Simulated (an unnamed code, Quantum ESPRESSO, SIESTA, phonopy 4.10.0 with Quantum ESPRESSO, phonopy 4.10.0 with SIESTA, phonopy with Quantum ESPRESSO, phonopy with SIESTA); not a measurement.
# CsH (P6_3/mmc): what a setting does to phonons from forces

Wanted: convergence of finite-displacement phonons of CsH (P6_3/mmc).

Calculated with Quantum ESPRESSO 7.5; DFT LDA, plane waves, GBRV ultrasoft pseudopotentials (first level).

The structure was built from a prototype and need not be the compound's stable phase.

## (1) The structure

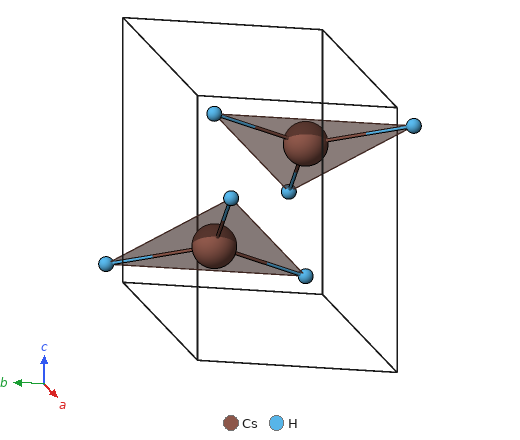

The starting structure, seen from a free direction (caesium brown, hydrogen blue). Some periodic images of atoms are drawn too.

Coordinates:

```cif
data_structure
_symmetry_space_group_name_H-M 'P 1'
_symmetry_Int_Tables_number 1
_cell_length_a 4.8920
_cell_length_b 4.8920
_cell_length_c 7.0610
_cell_angle_alpha 90.000
_cell_angle_beta 90.000
_cell_angle_gamma 120.000
_cell_volume 146.34
loop_
_atom_site_label
_atom_site_type_symbol
_atom_site_fract_x
_atom_site_fract_y
_atom_site_fract_z
_atom_site_occupancy
Cs1 Cs 0.33333 0.66667 0.25000 1
Cs2 Cs 0.66667 0.33333 0.75000 1
H3 H 0.66667 0.33333 0.25000 1
H4 H 0.33333 0.66667 0.75000 1
```

## (2) A first look

A cheap run with smearing and empty bands tells whether the crystal has a gap, which sets the smearing width and the k meshes later on.

This step: DFT LDA, scalar-relativistic, plane waves, PAW; PAW set soft_1 (unnamed code).

Contents of input.yaml:

```yaml
crystal:
  lattice:
    - [4.892, 0.0, 0.0]
    - [-2.446, 4.2366, 0.0]
    - [0.0, 0.0, 7.061]
  atoms:
    - { symbol: Cs, position: [0.333333, 0.666667, 0.25] }
    - { symbol: Cs, position: [0.666667, 0.333333, 0.75] }
    - { symbol: H, position: [0.666667, 0.333333, 0.25] }
    - { symbol: H, position: [0.333333, 0.666667, 0.75] }
kpoints:
  mp_grid: { grid: [6, 6, 4] }
hamiltonian:
  xc: lda
  pseudopotentials: { kind: paw, paw: { folder: soft_1 }, xc_functional: pbe }
scf:
  occupations: { method: gaussian, width: 0.1 }
output:
  forces: true
  stress: true
  eigenvalues: true
```

The run is started by

```bash
dft run input.yaml --threads 2 --pin off --max-ram 5120MiB --backend cpu --events-out ev --progress --plain --runs-dir out
```

Numbers of over 12 decimals in the logs are rounded to 6 here.

The program printed:

```text
Warning: the atoms were moved onto the symmetric positions of the space group found under crystal.symmetry.tolerance 1.0e-5 (fractional; no operation is sought that the atoms, as they stand in a round, miss by more than twice it, and no atom is moved by as much as it), and the run uses the moved positions. Before a round's move an operation carried an atom to 4.89e-6 Å from where it should land, the largest such dist [...]
Engine: dft, aarch64-unknown-linux-gnu
Pseudopotentials: kind: paw
Pseudopotential: Cs, paw, valence charge 9, recommended cutoff 420 eV (normal), soft_1/Cs.paw
Pseudopotential: H, paw, valence charge 1, recommended cutoff 420 eV (normal), soft_1/H.paw
Functional definition: SPW92
  exchange = slater_x
  correlation = pw_c
Crystal: 4 atoms, lattice volume = 146.342 Å³
Basis set: ecut = 420 eV, 2861 PW (Γ)
Bands: 14, of which v1, the nominal top of the filled ones, is band 10 counted from 1 (9 counted from 0)
[...]
E_smearing   = -0.000000  (= −TS)
  E_closure    = 0.000000  (closes the sum)
  Σ components = -11041.674691   (vs F -11041.674691, Δ=0.00e0)
--- Forces (eV/Å), atoms counted from 1 ---
  atom   1  Cs     0.00000000     0.00000000     0.00000000
  atom   2  Cs    -0.00000000    -0.00000000     0.00000000
  atom   3  H      0.00000000     0.00000000     0.00000000
  atom   4  H      0.00000000    -0.00000000     0.00000000
  max |Σ_I F_I| component: 9.83e-18 eV/Å
--- Stress (GPa, compression-positive) ---
        0.844726       0.000000       0.000000
       -0.000000       0.844726       0.000000
        0.000000       0.000000      -1.865403
  P = ⅓ Tr σ = -0.0587 GPa (-0.587 kbar)
--- Band table (eV; the first three rows and the last of 21) ---
  k-point 0: bands = [... 6 lower, -5.4930, -5.4737, 0.7029, 1.2750, 6.3345, 6.7933, 6.8275, 6.8275]
  k-point 1: bands = [... 6 lower, -5.5128, -5.5128, 0.8954, 1.3022, 6.0906, 6.2890, 6.7093, 6.7093]
  k-point 2: bands = [... 6 lower, -5.5602, -5.5602, 1.2164, 1.2164, 5.8404, 5.8404, 6.7672, 6.7672]
  k-point 20: bands = [... 6 lower, -5.5644, -5.5644, 2.2411, 2.2411, 5.4337, 5.4337, 5.5718, 5.5718]
[key lines of the parts left out:]
SCF converged after 8 iterations
Free energy (F): -11041.674691 eV
Fermi energy:    3.556631 eV
```

Elapsed: 1.8 s, on 2 threads of Arm Neoverse V2, shared host; peak memory 0.35 GiB.

Worked out from the results:

| Quantity | Value |
| --- | --- |
| pressure | -0.05865 GPa |
| gap on the k-mesh | 2.636 eV |
| volume per atom | 36.59 Å³ |

A gap of 2.6 eV opens on this mesh, so the crystal is taken as an insulator; the start stands at -0.059 GPa.

## (3) Relaxing the cell, Quantum ESPRESSO LDA

A level has its own equilibrium cell, which is sought here; levels that aren't relaxed below take the first one's cell. Plane waves with GBRV ultrasoft potentials: the basis doesn't move with the atoms and converges with the cutoff.

This step: DFT LDA, plane waves, GBRV ultrasoft pseudopotentials (Quantum ESPRESSO 7.5).

Contents of relax.py:

```python
import os
import numpy as np
from ase.io import read, write
from ase.calculators.espresso import Espresso, EspressoProfile
from ase.constraints import FixSymmetry
from ase.optimize import BFGS
from ase.filters import FrechetCellFilter

def calculator(label):
    return Espresso(profile=EspressoProfile(command='mpirun -n 2 pw.x -nk 2', pseudo_dir=os.path.abspath('pseudo')), directory=label,
                    pseudopotentials={'Cs': 'Cs.upf', 'H': 'H.upf'}, kpts=(6, 6, 4),
                    input_data=dict(ecutwfc=54.0, ecutrho=324.0, occupations='smearing', smearing='gaussian', degauss=0.002, conv_thr=1e-10,
                                    mixing_beta=0.7, electron_maxstep=200, tprnfor=True, tstress=True))

atoms = read('POSCAR')
atoms.set_constraint(FixSymmetry(atoms, symprec=1e-3))
atoms.calc = calculator('relax')
opt = BFGS(FrechetCellFilter(atoms), trajectory='relax.traj')
if not opt.run(fmax=0.002, steps=80):
    raise RuntimeError('relaxation not converged')
print('cell', atoms.cell.cellpar().round(4), 'volume per atom', round(atoms.get_volume() / len(atoms), 4))
```

Contents of POSCAR:

```
Cs H 
 1.0000000000000000
     4.8920000000000003    0.0000000000000000    0.0000000000000000
    -2.4460000000000002    4.2366000000000001    0.0000000000000000
     0.0000000000000000    0.0000000000000000    7.0609999999999999
 Cs  H  
   2   2
Direct
  0.3333330000000000  0.6666670000000001  0.2500000000000000
  0.6666670000000000  0.3333330000000000  0.7500000000000000
  0.6666670000000000  0.3333330000000000  0.2500000000000000
  0.3333330000000000  0.6666670000000001  0.7500000000000000
```

The run is started by

```bash
python relax.py
```

The program printed:

```text
[banners, grids, parts of the stress and lines that vanish by symmetry left out]
[clock times left out]
Step          Energy          fmax
BFGS:    0    -1746.866244        0.432220
BFGS:    1    -1746.869863        0.431716
BFGS:    2    -1746.972218        0.379797
BFGS:    3    -1747.039197        0.249858
[...]
BFGS:    8    -1747.065730        0.011846
BFGS:    9    -1747.065789        0.000780
cell [  5.0871   5.0871   6.0679  90.      90.     120.    ] volume per atom 33.9981
```

Relaxation path:

```csv
step,energy less that of the first step (eV),volume (Å³)
1,0.0000,146.34
2,-0.0036,146.31
3,-0.1060,145.09
4,-0.1730,143.76
5,-0.1899,142.27
6,-0.1917,142.50
7,-0.1920,142.35
8,-0.1987,137.32
9,-0.1995,136.17
10,-0.1995,135.99
```

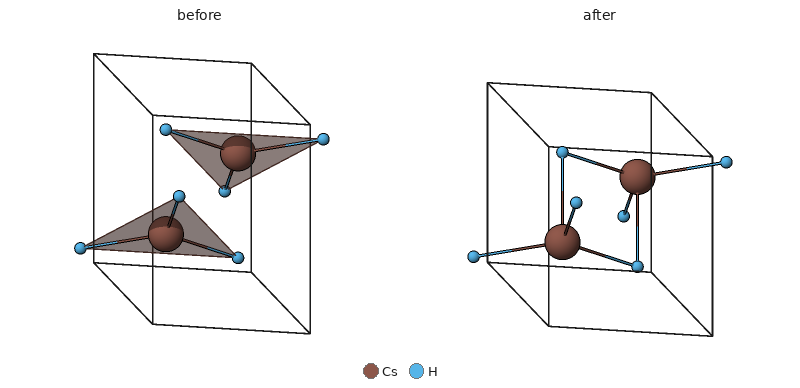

The structure before and after the relaxation, drawn at the same scale.

```csv
cell as run,before,after,change
a (Å),4.892,5.087,+4.0 %
b (Å),4.892,5.087,+4.0 %
c (Å),7.061,6.068,-14.1 %
volume (Å³/atom),36.59,34.00,-7.1 %
```

Final coordinates:

```
Cs H
1.0
     5.08713    0.00000    0.00000
    -2.54356    4.40558    0.00000
     0.00000    0.00000    6.06791
Cs H
2 2
Direct
  0.33333 0.66667 0.25000
  0.66667 0.33333 0.75000
  0.66667 0.33333 0.25000
  0.33333 0.66667 0.75000
```

Numbers from this step:

```yaml
volume_per_atom: 34.00 Å³
```

The cutoff is raised for this step, since the stress converges more slowly than the forces and a low one would shrink the cell.

## (4) Forces on displaced atoms, Quantum ESPRESSO LDA (own cell)

At the zone centre all cells move alike, so single atoms of the unit cell are moved, by 0.02 Å along the few directions that symmetry leaves unlike. A plane-wave run of another program serves as the yardstick of the series.

Contents of forces.py:

```python
import os
import numpy as np
from ase.io import read, write
from ase.calculators.espresso import Espresso, EspressoProfile
from glob import glob

def calculator(label):
    return Espresso(profile=EspressoProfile(command='mpirun -n 2 pw.x -nk 2', pseudo_dir=os.path.abspath('pseudo')), directory=label,
                    pseudopotentials={'Cs': 'Cs.upf', 'H': 'H.upf'}, kpts=(6, 6, 4),
                    input_data=dict(ecutwfc=40.0, ecutrho=240.0, occupations='smearing', smearing='gaussian', degauss=0.002, conv_thr=1e-10,
                                    mixing_beta=0.7, electron_maxstep=200, tprnfor=True, tstress=False))

forces = []
for name in sorted(glob('POSCAR-*')):
    atoms = read(name, format='vasp')
    atoms.calc = calculator(name.replace('POSCAR', 'disp'))
    forces.append(atoms.get_forces())
    print(name, 'energy', round(atoms.get_potential_energy(), 6), 'eV  largest force', round(float(abs(forces[-1]).max()), 5), 'eV/A', flush=True)
np.save('forces.npy', np.array(forces))
```

Contents of POSCAR:

```
Cs H 
 1.0000000000000000
     5.0871275304318884    0.0000000000000000    0.0000000000000000
    -2.5435637902159440    4.4055816592114541    0.0000000000000000
     0.0000000000000000    0.0000000000000000    6.0679105999999985
 Cs  H  
   2   2
Direct
  0.3333333333333334  0.6666666666666666  0.2500000000000000
  0.6666666666666666  0.3333333333333333  0.7500000000000000
  0.6666666666666666  0.3333333333333333  0.2500000000000000
  0.3333333333333334  0.6666666666666666  0.7500000000000000
```

Contents of displace.py:

```python
import phonopy
from phonopy.interface.calculator import read_crystal_structure, write_supercells_with_displacements

cell, info = read_crystal_structure('POSCAR', interface_mode='vasp')
ph = phonopy.Phonopy(cell, supercell_matrix=[1, 1, 1], primitive_matrix='P')
ph.generate_displacements(distance=0.02)
write_supercells_with_displacements('vasp', ph.supercell, ph.supercells_with_displacements)
ph.save('phonopy_disp.yaml')
print(len(ph.supercells_with_displacements), 'displaced supercells of', len(ph.supercell), 'atoms')
```

The run is started by

```bash
python displace.py
python forces.py
```

The program printed:

```text
POSCAR-001 energy -1747.064256 eV  largest force 0.02133 eV/A
POSCAR-002 energy -1747.064372 eV  largest force 0.01461 eV/A
```

The largest force components lie between 0.015 and 0.021 eV/Å. The forces are taken at 40 Ry, well under the cutoff of the relaxation, so they carry a larger basis error.

## (5) From forces to phonons, Quantum ESPRESSO LDA (own cell)

Forces over shifts give the constants, symmetry fills in the rest, and the drift of the forces is removed so that the acoustic modes vanish at Γ.

Contents of phonons.py:

```python
import numpy as np
import phonopy

ph = phonopy.load('phonopy_disp.yaml', produce_fc=False, is_nac=False)
f = np.load('forces.npy')
ph.forces = f - f.mean(axis=1, keepdims=True)
ph.produce_force_constants()
ph.symmetrize_force_constants()
ph.run_qpoints([[0, 0, 0]])
print('THz', np.round(ph.qpoints.frequencies[0], 3))
ph.set_irreps([0, 0, 0], degeneracy_tolerance=0.05)
ph.show_irreps()
```

The run is started by

```bash
python phonons.py
```

The program printed:

```text
THz [-0.    -0.     0.     0.913  0.913  1.746 14.043 15.64  16.586 16.586
 16.736 16.736]

-------------------------------
  Irreducible representations
-------------------------------
q-point: [0. 0. 0.]
Point group: 6/mmm
Point group at q-point: 6/mmm

Original rotation matrices:

     1         2         3         4         5         6
 --------  --------  --------  --------  --------  --------
  1  0  0  -1  0  0   1 -1  0  -1  1  0   0 -1  0   0  1  0
  0  1  0   0 -1  0   1  0  0  -1  0  0   1 -1  0  -1  1  0
  0  0  1   0  0 -1   0  0  1   0  0 -1   0  0  1   0  0 -1

     7         8         9        10        11        12
 --------  --------  --------  --------  --------  --------
 -1  0  0   1  0  0  -1  1  0   1 -1  0   0  1  0   0 -1  0
  0 -1  0   0  1  0  -1  0  0   1  0  0  -1  1  0   1 -1  0
  0  0  1   0  0 -1   0  0  1   0  0 -1   0  0  1   0  0 -1

    13        14        15        16        17        18
 --------  --------  --------  --------  --------  --------
  0 -1  0   0  1  0  -1  0  0   1  0  0  -1  1  0   1 -1  0
 -1  0  0   1  0  0  -1  1  0   1 -1  0   0  1  0   0 -1  0
  0  0 -1   0  0  1   0  0 -1   0  0  1   0  0 -1   0  0  1

    19        20        21        22        23        24
 --------  --------  --------  --------  --------  --------
  0  1  0   0 -1  0   1  0  0  -1  0  0   1 -1  0  -1  1  0
  1  0  0  -1  0  0   1 -1  0  -1  1  0   0 -1  0   0  1  0
  0  0 -1   0  0  1   0  0 -1   0  0  1   0  0 -1   0  0  1

Transformation matrix:

 1.000  0.000  0.000
 0.000  1.000  0.000
 0.000  0.000  1.000

Rotation matrices after transformation matrix:

     E         i        C6        S3        C3        S6
 --------  --------  --------  --------  --------  --------
  1  0  0  -1  0  0   1 -1  0  -1  1  0   0 -1  0   0  1  0
  0  1  0   0 -1  0   1  0  0  -1  0  0   1 -1  0  -1  1  0
  0  0  1   0  0 -1   0  0  1   0  0 -1   0  0  1   0  0 -1

    C2        sgh       C3        S6        C6        S3
 --------  --------  --------  --------  --------  --------
 -1  0  0   1  0  0  -1  1  0   1 -1  0   0  1  0   0 -1  0
  0 -1  0   0  1  0  -1  0  0   1  0  0  -1  1  0   1 -1  0
  0  0  1   0  0 -1   0  0  1   0  0 -1   0  0  1   0  0 -1

   C2''       sgv       C2'       sgd      C2''       sgv
 --------  --------  --------  --------  --------  --------
  0 -1  0   0  1  0  -1  0  0   1  0  0  -1  1  0   1 -1  0
 -1  0  0   1  0  0  -1  1  0   1 -1  0   0  1  0   0 -1  0
  0  0 -1   0  0  1   0  0 -1   0  0  1   0  0 -1   0  0  1

    C2'       sgd      C2''       sgv       C2'       sgd
 --------  --------  --------  --------  --------  --------
  0  1  0   0 -1  0   1  0  0  -1  0  0   1 -1  0  -1  1  0
  1  0  0  -1  0  0   1 -1  0  -1  1  0   0 -1  0   0  1  0
  0  0 -1   0  0  1   0  0 -1   0  0  1   0  0 -1   0  0  1

Character table:

  1 (  -0.000): Not found. Try adjusting tolerance value in IRREPS.
    ( 3,   0.0) ( 3, 180.0) ( 2,   0.0) ( 2, 180.0) ( 0,   0.0) ( 0,   0.0)
    ( 1, 180.0) ( 1,   0.0) ( 0,   0.0) ( 0,   0.0) ( 2,   0.0) ( 2, 180.0)
    ( 1, 180.0) ( 1,   0.0) ( 1, 180.0) ( 1,   0.0) ( 1, 180.0) ( 1,   0.0)
    ( 1, 180.0) ( 1,   0.0) ( 1, 180.0) ( 1,   0.0) ( 1, 180.0) ( 1,   0.0)

  4 (   0.913): E2g
    ( 2,   0.0) ( 2,   0.0) ( 1, 180.0) ( 1, 180.0) ( 1, 180.0) ( 1, 180.0)
    ( 2,   0.0) ( 2,   0.0) ( 1, 180.0) ( 1, 180.0) ( 1, 180.0) ( 1, 180.0)
    ( 0,   0.0) ( 0,   0.0) ( 0,   0.0) ( 0,   0.0) ( 0,   0.0) ( 0,   0.0)
    ( 0,   0.0) ( 0,   0.0) ( 0,   0.0) ( 0,   0.0) ( 0,   0.0) ( 0,   0.0)

  6 (   1.746): B1g
    ( 1,   0.0) ( 1,   0.0) ( 1, 180.0) ( 1, 180.0) ( 1,   0.0) ( 1,   0.0)
    ( 1, 180.0) ( 1, 180.0) ( 1,   0.0) ( 1,   0.0) ( 1, 180.0) ( 1, 180.0)
    ( 1, 180.0) ( 1, 180.0) ( 1,   0.0) ( 1,   0.0) ( 1, 180.0) ( 1, 180.0)
    ( 1,   0.0) ( 1,   0.0) ( 1, 180.0) ( 1, 180.0) ( 1,   0.0) ( 1,   0.0)

  7 (  14.043): A2u
    ( 1,   0.0) ( 1, 180.0) ( 1,   0.0) ( 1, 180.0) ( 1,   0.0) ( 1, 180.0)
    ( 1,   0.0) ( 1, 180.0) ( 1,   0.0) ( 1, 180.0) ( 1,   0.0) ( 1, 180.0)
    ( 1, 180.0) ( 1,   0.0) ( 1, 180.0) ( 1,   0.0) ( 1, 180.0) ( 1,   0.0)
    ( 1, 180.0) ( 1,   0.0) ( 1, 180.0) ( 1,   0.0) ( 1, 180.0) ( 1,   0.0)

  8 (  15.640): B1g
[...]
9 (  16.586): E2g
    ( 2,   0.0) ( 2,   0.0) ( 1, 180.0) ( 1, 180.0) ( 1, 180.0) ( 1, 180.0)
    ( 2,   0.0) ( 2,   0.0) ( 1, 180.0) ( 1, 180.0) ( 1, 180.0) ( 1, 180.0)
    ( 0,   0.0) ( 0,   0.0) ( 0,   0.0) ( 0,   0.0) ( 0,   0.0) ( 0,   0.0)
    ( 0,   0.0) ( 0,   0.0) ( 0,   0.0) ( 0,   0.0) ( 0,   0.0) ( 0,   0.0)

 11 (  16.736): E1u
    ( 2,   0.0) ( 2, 180.0) ( 1,   0.0) ( 1, 180.0) ( 1, 180.0) ( 1,   0.0)
    ( 2, 180.0) ( 2,   0.0) ( 1, 180.0) ( 1,   0.0) ( 1,   0.0) ( 1, 180.0)
    ( 0,   0.0) ( 0,   0.0) ( 0,   0.0) ( 0,   0.0) ( 0,   0.0) ( 0,   0.0)
    ( 0,   0.0) ( 0,   0.0) ( 0,   0.0) ( 0,   0.0) ( 0,   0.0) ( 0,   0.0)
```

Numbers from this step:

| Item | Value |
| --- | --- |
| highest optical zone-centre mode (no LO-TO term) | 558.3 cm⁻¹ |
| lowest optical zone-centre mode | 30.45 cm⁻¹ |

No LO-TO term; unit eigenvectors of the mass-weighted matrix. Modes at Γ, with each element's share of the kinetic energy:

```csv
mode,frequency (cm⁻¹),Cs %,H %
1,0.0,99,1
2,0.0,99,1
3,0.0,99,1
4,30.4,99,1
5,30.4,99,1
6,58.2,100,0
7,468.4,1,99
8,521.7,0,100
9,553.3,1,99
10,553.3,1,99
11,558.3,1,99
12,558.3,1,99
```

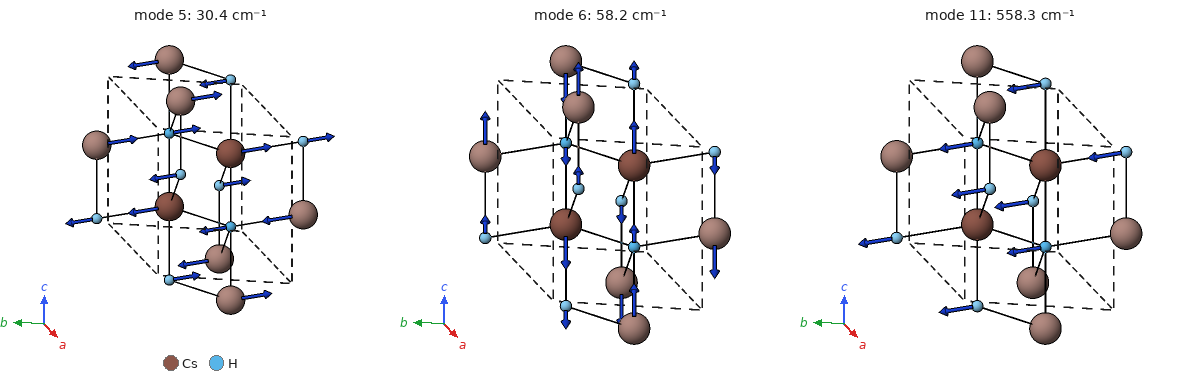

Displacement patterns of modes 5, 6 and 11 at Γ; arrows are exaggerated. Some periodic images of atoms are drawn too.

The lowest optical mode at Γ lies at 30 cm⁻¹.

## (6) Forces on displaced atoms, smearing 0.1 eV

With a gap this wide the smearing should not matter, which the series tests. Strictly confined atomic orbitals (DZP) keep the basis small; forces then carry an error of the basis and a ripple from the real-space grid.

This step: DFT LDA, numerical atomic orbitals (DZP), PseudoDojo norm-conserving pseudopotentials converted to PSML (SIESTA 5.4.2).

Contents of forces.py:

```python
import os
import numpy as np
from ase.io import read, write
from ase.units import Rydberg
from ase.calculators.siesta import Siesta
from ase.calculators.siesta.parameters import Species
from glob import glob

def calculator(label):
    return Siesta(label='siesta', directory=label, command='mpirun -n 2 siesta < PREFIX.fdf > PREFIX.out', xc='PW92', basis_set='DZP',
                  energy_shift=0.002 * Rydberg, mesh_cutoff=800 * Rydberg, spin='non-polarized', pseudo_path=os.path.abspath('pseudo'), symlink_pseudos=True,
                  species=[Species(symbol=e, basis_set='DZP', pseudopotential=e + '.psml') for e in ['Cs', 'H']],
                  fdf_arguments={'kgrid.MonkhorstPack': ['6 0 0 0.0', '0 6 0 0.0', '0 0 4 0.0'], 'SCF.DM.Tolerance': 1e-6, 'MaxSCFIterations': 200, 'SCF.MustConverge': True,
                                 'ElectronicTemperature': '0.1 eV', 'SCF.Mixer.Weight': 0.2, 'SCF.Mixer.History': 8, 'Diag.ParallelOverK': True,
                                 'Grid.CellSampling': ['0.5 0.5 0.0', '0.5 0.0 0.5', '0.0 0.5 0.5']})

forces = []
for name in sorted(glob('POSCAR-*')):
    atoms = read(name, format='vasp')
    atoms.calc = calculator(name.replace('POSCAR', 'disp'))
    forces.append(atoms.get_forces())
    print(name, 'energy', round(atoms.get_potential_energy(), 6), 'eV  largest force', round(float(abs(forces[-1]).max()), 5), 'eV/A', flush=True)
np.save('forces.npy', np.array(forces))
```

POSCAR is that of step 4.

displace.py is that of step 4.

The run is started by

```bash
python displace.py
python forces.py
```

The program printed:

```text
POSCAR-001 energy -1306.579092 eV  largest force 0.03737 eV/A
POSCAR-002 energy -1306.579224 eV  largest force 0.0233 eV/A
```

The largest force components lie between 0.023 and 0.037 eV/Å.

## (7) Force constants by phonopy, smearing 0.1 eV

phonons.py is that of step 5.

The run is started by

```bash
python phonons.py
```

The program printed:

```text
THz [-0.    -0.     0.     1.331  1.331  2.383 17.88  20.172 20.172 20.335
 20.335 20.515]

-------------------------------
  Irreducible representations
-------------------------------
q-point: [0. 0. 0.]
Point group: 6/mmm
Point group at q-point: 6/mmm

Original rotation matrices:

     1         2         3         4         5         6
 --------  --------  --------  --------  --------  --------
  1  0  0  -1  0  0   1 -1  0  -1  1  0   0 -1  0   0  1  0
  0  1  0   0 -1  0   1  0  0  -1  0  0   1 -1  0  -1  1  0
  0  0  1   0  0 -1   0  0  1   0  0 -1   0  0  1   0  0 -1

     7         8         9        10        11        12
 --------  --------  --------  --------  --------  --------
[...]
13        14        15        16        17        18
 --------  --------  --------  --------  --------  --------
[...]
19        20        21        22        23        24
[...]
Transformation matrix:

 1.000  0.000  0.000
 0.000  1.000  0.000
 0.000  0.000  1.000

Rotation matrices after transformation matrix:

     E         i        C6        S3        C3        S6
[...]
C2        sgh       C3        S6        C6        S3
[...]
C2''       sgv       C2'       sgd      C2''       sgv
 --------  --------  --------  --------  --------  --------
[...]
C2'       sgd      C2''       sgv       C2'       sgd
 --------  --------  --------  --------  --------  --------
[...]
1  0  0  -1  0  0   1 -1  0  -1  1  0   0 -1  0   0  1  0
  0  0 -1   0  0  1   0  0 -1   0  0  1   0  0 -1   0  0  1

Character table:

  1 (  -0.000): Not found. Try adjusting tolerance value in IRREPS.
    ( 3,   0.0) ( 3, 180.0) ( 2,   0.0) ( 2, 180.0) ( 0,   0.0) ( 0,   0.0)
    ( 1, 180.0) ( 1,   0.0) ( 0,   0.0) ( 0,   0.0) ( 2,   0.0) ( 2, 180.0)
    ( 1, 180.0) ( 1,   0.0) ( 1, 180.0) ( 1,   0.0) ( 1, 180.0) ( 1,   0.0)
[...]
4 (   1.331): E2g
[...]
6 (   2.383): B1g
[...]
7 (  17.880): A2u
[...]
8 (  20.172): E2g
[...]
10 (  20.335): E1u
[...]
12 (  20.515): B1g
[...]
( 1, 180.0) ( 1, 180.0) ( 1,   0.0) ( 1,   0.0) ( 1, 180.0) ( 1, 180.0)
    ( 1,   0.0) ( 1,   0.0) ( 1, 180.0) ( 1, 180.0) ( 1,   0.0) ( 1,   0.0)
```

The highest optical mode goes from 558 cm⁻¹ in the first run to 684 cm⁻¹ in the same cell.

(Part 1 of 3 ends here.)

[Host names and launcher messages were left out of these logs when they were recorded.]

[Logs are printed without paths, hosts, clocks, repeated set-up lines and the standing remarks that a program may print on its own settings, such as how far it seeks lower states.]

[Hosts, paths, dates, database ids (printed as entryN), source tags and the programs' standing remarks are cut or masked in the printed files.]
